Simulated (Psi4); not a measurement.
Run report: C2H9BNO (charge +1), interaction calculation (part 1 of 2)

C2H9BNO, charge +1, computed with B3LYP/STO-3G, RKS (Psi4 1.11).

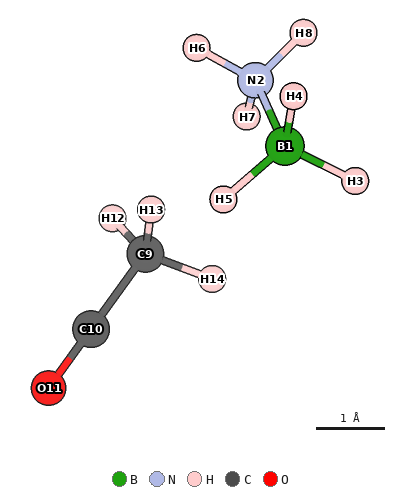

Fig. 1: The input geometry (ball-and-stick view, seen at a tilt; atoms are numbered from 1 in the order of the input). Bond lengths as drawn: B–H 1.21 Å, B–N 1.64 Å, C–C 1.42 Å, C–H 1.10 Å, C–O 1.11 Å and H–N 1.01 Å.

Input (run.py)
```python
import psi4

psi4.set_memory(1600000000)
psi4.set_num_threads(1)
psi4.set_output_file('psi4.out', False)

m = psi4.geometry("""
0 1
B     -0.202830     0.257950    -0.768420
N      0.194970    -0.247950     0.738680
H     -0.089730    -0.721250    -1.474020
H     -1.344120     0.656850    -0.680220
H      0.592880     1.133750    -1.031420
H      0.129270     0.514150     1.405680
H      1.145080    -0.604150     0.762280
H     -0.425520    -0.989350     1.047480
--
1 1
C      3.713530     0.177160     0.306890
C      4.512470     1.141210    -0.358640
O      5.138730     1.896010    -0.880050
H      4.139470     0.005650     1.304240
H      2.691660     0.571150     0.385440
H      3.726740    -0.748390    -0.283550
symmetry c1
no_reorient
no_com
""")

psi4.set_options(dict(reference='rks'))

e_tot, wfn = psi4.energy("b3lyp/STO-3G", bsse_type='nocp', return_wfn=True)
print(f'b3lyp/STO-3G energy: {e_tot:.10f} Eh')
```

Command:
```bash
python run.py
```

The program's output
```
Psi4 1.11 release

  //>>>>>>>>>>>>>>>>>>>>>>>>>>>>>>>>>>>//
  //   ManyBody Setup: N-Body Levels 2 //
  //<<<<<<<<<<<<<<<<<<<<<<<<<<<<<<<<<<<//

    Model chemistry "(auto)" (§A):          3
        Number of 1-body computations:      2 (nocp: 2, cp: 0, vmfc_compute: 0)
        Number of 2-body computations:      1 (nocp: 1, cp: 0, vmfc_compute: 0)

    -----------------------------------------------------------------------
                               Psi4 1.11 release

    h
    h
    h

    -----------------------------------------------------------------------

    Memory:     1.5 GiB
    Threads:    1
                ecpint, einsums, f̶o̶r̶t̶e̶, gauxc, gcp, g̶d̶m̶a̶, geometric, g̶p̶u̶_̶d̶f̶c̶c̶,
                i̶n̶t̶e̶g̶r̶a̶t̶o̶r̶x̶x̶, i̶p̶i̶, libefp, m̶d̶i̶, m̶p̶2̶d̶, m̶r̶c̶c̶, ooo,
                o̶p̶e̶n̶f̶e̶r̶m̶i̶o̶n̶p̶s̶i̶4̶, pcmsolver, p̶s̶i̶4̶f̶o̶c̶k̶c̶i̶, p̶s̶i̶x̶a̶s̶,
                p̶y̶e̶i̶n̶s̶u̶m̶s̶, r̶e̶s̶p̶, s̶i̶m̶i̶n̶t̶, s̶n̶s̶m̶p̶2̶,
                v̶2̶r̶d̶m̶_̶c̶a̶s̶s̶c̶f̶

   => Loading Basis Set <=

    Name: STO-3G
    Role: ORBITAL
    Keyword: BASIS

         ---------------------------------------------------------
                                   SCF
                              RKS Reference
                        1 Threads,   1525 MiB Core
         ---------------------------------------------------------

  ==> Geometry <==

    Molecular point group: c1
    Full point group: C1

    Geometry (in Bohr), charge = 0, multiplicity = 1:

       Center              X                  Y                   Z               Mass
    ------------   -----------------  -----------------  -----------------  -----------------
         B           -0.383293150027     0.487454854062    -1.452103349324    11.009305360000
         N            0.368439902680    -0.468557592807     1.395902894353    14.003074004430
         H           -0.169565125237    -1.362964967986    -2.785494103447     1.007825032230
         H           -2.540018679750     1.241266605507    -1.285429505059     1.007825032230
         H            1.120380825261     2.142476994738    -1.949101320320     1.007825032230
         H            0.244284896238     0.971602687404     2.656350220034     1.007825032230
         H            2.163887591739    -1.141678038695     1.440500430914     1.007825032230
         H           -0.804116260905    -1.869600542222     1.979450321895     1.007825032230

  Running in c1 symmetry.

  Rotational constants: A =      2.46006  B =      0.59601  C =      0.59601 [cm^-1]
  Rotational constants: A =  73750.86416  B =  17868.01675  C =  17867.90347 [MHz]
  Nuclear repulsion =   40.754556909782977

  Charge       = 0
  Multiplicity = 1
  Electrons    = 18
  Nalpha       = 9
  Nbeta        = 9

  ==> Algorithm <==

  SCF Algorithm Type is DF.
  DIIS enabled.
  MOM disabled.
  Fractional occupation disabled.
  Guess Type is SAD.
  Energy threshold   = 1.00e-06
  Density threshold  = 1.00e-06
  Integral threshold = 1.00e-12

  ==> Primary Basis <==

  Basis Set: STO-3G
    Blend: STO-3G
    Number of shells: 12
    Number of basis functions: 16
    Number of Cartesian functions: 16
    Spherical Harmonics?: true
    Max angular momentum: 1

  ==> DFT Potential <==

   => LibXC <=

    Version 7.1.2

   => Composite Functional: B3LYP <=

    B3LYP Hyb-GGA Exchange-Correlation Functional

    Deriv               =              1
    GGA                 =           TRUE
    Meta                =          FALSE

    Exchange Hybrid     =           TRUE
    MP2 Hybrid          =          FALSE

   => Exchange Functionals <=

    0.0800   Slater exchange
    0.7200         Becke 88

   => Exact (HF) Exchange <=

    0.2000               HF

   => Correlation Functionals <=

    0.1900   Vosko, Wilk & Nusair (VWN5_RPA)
    0.8100   Lee, Yang & Parr

   => LibXC Density Thresholds  <==

    XC_HYB_GGA_XC_B3LYP:  1.00E-15

   => Molecular Quadrature <=

    Radial Scheme          =       TREUTLER
    Pruning Scheme         =           NONE
    Nuclear Scheme         =       TREUTLER

    Blocking Scheme        =         OCTREE
    BS radius alpha        =              1
    Pruning alpha          =              1
    Radial Points          =             75
    Spherical Points       =            302
    Total Points           =         172140
    Total Blocks           =           1343
    Max Points             =            256
    Max Functions          =             16
    Weights Tolerance      =       1.00E-15

   => Loading Basis Set <=

    Name: (STO-3G AUX)
    Role: JKFIT
    Keyword: DF_BASIS_SCF

  ==> Integral Setup <==

  DFHelper Memory: AOs need 0.001 GiB; user supplied 1.041 GiB.
  SCF_SUBTYPE=INCORE selected. In-core MEM_DF algorithm will be used.
  Using in-core AOs.

  ==> MemDFJK: Density-Fitted J/K Matrices <==

    J tasked:                   Yes
    K tasked:                   Yes
    wK tasked:                   No
    Memory [MiB]:              1065
    Algorithm:                 Core
    Schwarz Cutoff:           1E-12
    Mask sparsity (%):       0.0000
    Fitting Condition:        1E-10

   => Auxiliary Basis Set <=

  Basis Set: (STO-3G AUX)
    Blend: DEF2-UNIVERSAL-JKFIT
    Number of shells: 86
    Number of basis functions: 260
    Number of Cartesian functions: 302
    Spherical Harmonics?: true
    Max angular momentum: 4

  Cached 100.0% of DFT collocation blocks in 0.077 [GiB].

  Minimum eigenvalue in the overlap matrix is 2.2738336719E-01.
  Reciprocal condition number of the overlap matrix is 9.3448596893E-02.
    Using symmetric orthogonalization.

  ==> Pre-Iterations <==

  SCF Guess: Superposition of Atomic Densities via on-the-fly atomic UHF (no occupation information).

   -------------------------
    Irrep   Nso     Nmo
   -------------------------
     A         16      16
   -------------------------
    Total      16      16
   -------------------------

  ==> Iterations <==

                           Total Energy        Delta E     RMS |[F,P]|

   @DF-RKS iter SAD:   -80.80911925874882   -8.08091e+01   0.00000e+00
   @DF-RKS iter   1:   -82.15268308045663   -1.34356e+00   8.68160e-03 ADIIS/DIIS
   @DF-RKS iter   2:   -82.16698111509294   -1.42980e-02   5.27040e-03 ADIIS/DIIS
   @DF-RKS iter   3:   -82.17069360976267   -3.71249e-03   1.57589e-03 ADIIS/DIIS
   @DF-RKS iter   4:   -82.17104680551753   -3.53196e-04   5.12605e-05 DIIS
   @DF-RKS iter   5:   -82.17104722184463   -4.16327e-07   1.70185e-05 DIIS
   @DF-RKS iter   6:   -82.17104727591405   -5.40694e-08   3.54915e-07 DIIS
  Energy and wave function converged.

  ==> Post-Iterations <==

   Electrons on quadrature grid:
      Ntotal   =   18.0000143743 ; deviation = 1.437e-05

    Orbital Energies [Eh]
    ---------------------

    Doubly Occupied:

       1A    -14.294497     2A     -6.433120     3A     -0.945686
       4A     -0.540097     5A     -0.540060     6A     -0.460221
       7A     -0.290436     8A     -0.199465     9A     -0.199450

    Virtual:

      10A      0.279699    11A      0.336532    12A      0.336601
      13A      0.391308    14A      0.576369    15A      0.576416
      16A      0.626586

    Final Occupation by Irrep:
              A
    DOCC [     9 ]
    NA   [     9 ]
    NB   [     9 ]

  @DF-RKS Final Energy:   -82.17104727591405

   => Energetics <=

    Nuclear Repulsion Energy =             40.7545569097829770
    One-Electron Energy =                -190.3223140995543190
    Two-Electron Energy =                  78.1439677713704981
    DFT Exchange-Correlation Energy =     -10.7472578575132243
    Empirical Dispersion Energy =           0.0000000000000000
    VV10 Nonlocal Energy =                  0.0000000000000000
    Total Energy =                        -82.1710472759140487

Computation Completed

Properties will be evaluated at   0.000000,   0.000000,   0.000000 [a0]

Properties computed using the SCF density matrix

 Multipole Moments:

 ------------------------------------------------------------------------------------
     Multipole            Electronic (a.u.)      Nuclear  (a.u.)        Total (a.u.)
 ------------------------------------------------------------------------------------

 L = 1.  Multiply by 2.5417464519 to convert [e a0] to [Debye]
 Dipole X            :         -0.1100653            0.6774668            0.5674015
 Dipole Y            :          0.1400318           -0.8615261           -0.7214943
 Dipole Z            :         -0.4176717            2.5670796            2.1494079
 Magnitude           :                                                    2.3371891

 ------------------------------------------------------------------------------------

	total time  =          3 seconds =       0.05 minutes

    Psi4 run time: 0:00:02.45

    -----------------------------------------------------------------------
                               Psi4 1.11 release

    h
    h
    h

    -----------------------------------------------------------------------

    Memory:     1.5 GiB
    Threads:    1
                ecpint, einsums, f̶o̶r̶t̶e̶, gauxc, gcp, g̶d̶m̶a̶, geometric, g̶p̶u̶_̶d̶f̶c̶c̶,
                i̶n̶t̶e̶g̶r̶a̶t̶o̶r̶x̶x̶, i̶p̶i̶, libefp, m̶d̶i̶, m̶p̶2̶d̶, m̶r̶c̶c̶, ooo,
                o̶p̶e̶n̶f̶e̶r̶m̶i̶o̶n̶p̶s̶i̶4̶, pcmsolver, p̶s̶i̶4̶f̶o̶c̶k̶c̶i̶, p̶s̶i̶x̶a̶s̶,
                p̶y̶e̶i̶n̶s̶u̶m̶s̶, r̶e̶s̶p̶, s̶i̶m̶i̶n̶t̶, s̶n̶s̶m̶p̶2̶,
                v̶2̶r̶d̶m̶_̶c̶a̶s̶s̶c̶f̶

  ==> Geometry <==

    Molecular point group: c1
    Full point group: C1

    Geometry (in Bohr), charge = 1, multiplicity = 1:

       Center              X                  Y                   Z               Mass
    ------------   -----------------  -----------------  -----------------  -----------------
         C            7.017554658671     0.334783880386     0.579938050642    12.000000000000
         C            8.527332449345     2.156574351634    -0.677731377634    12.000000000000
         O            9.710792332674     3.582939631129    -1.663053476709    15.994914619570
         H            7.822464604549     0.010676952609     2.464656401867     1.007825032230
         H            5.086500222850     1.079317076555     0.728376037796     1.007825032230
         H            7.042517940789    -1.414252135031    -0.535831842874     1.007825032230

  Running in c1 symmetry.

  Rotational constants: A =      0.64946  B =      0.01797  C =      0.01755 [cm^-1]
  Rotational constants: A =  19470.46438  B =    538.86297  C =    526.14463 [MHz]
  Nuclear repulsion =   64.708081554790283

  Charge       = 1
  Multiplicity = 1
  Electrons    = 22
  Nalpha       = 11
  Nbeta        = 11

  ==> Primary Basis <==

  Basis Set: STO-3G
    Blend: STO-3G
    Number of shells: 12
    Number of basis functions: 18
    Number of Cartesian functions: 18
    Spherical Harmonics?: true
    Max angular momentum: 1

   => Molecular Quadrature <=

    Radial Scheme          =       TREUTLER
    Pruning Scheme         =           NONE
    Nuclear Scheme         =       TREUTLER
```

Run time: the Psi4 run behind this (14 atoms in its input) took 14 s of wall time on one thread of AMD EPYC 7R43 (Zen 3). The host was shared with other jobs.
